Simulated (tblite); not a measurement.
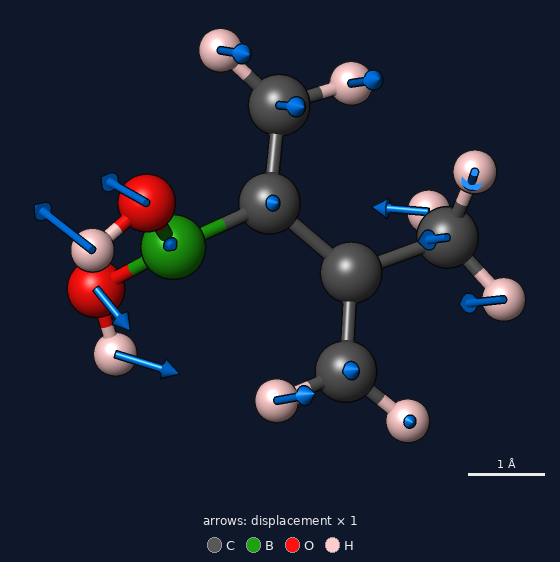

This is a relaxation of C5H9BO2. The starting structure is drawn; blue arrows show the displacements, at their true length. The two geometries are superimposed by the best rigid fit.

Style: ball-and-stick. Shown at a tilt.

Method: GFN2-xTB geometry optimisation, gas phase (tblite). 

**Describe the change and its energy.**

The atom that moves furthest after the best rigid fit is an H atom (1.53 Å). By element the largest moves are H 1.53 Å, O 1.15 Å, C 0.78 Å, B 0.23 Å. Among the contacts that change: B–O 1.486 → 1.350 Å, B–O 1.438 → 1.361 Å, H–O 1.014 → 0.958 Å, B–C 1.552 → 1.589 Å. Among the angles between lasting bonds that change: B–O–H 103.3° → 113.5°, C–C–H 114.6° → 123.1°, C–C–C 115.4° → 121.6°. Groups turn about B–C by about 60°, B–O by about 60°, C–C by about 45°. After 140 geometry steps the energy has fallen by 120.2 kJ/mol. Cost: 2.4 s on 1 thread of Intel(R) Xeon(R) Processor @ 2.50GHz (shared host).
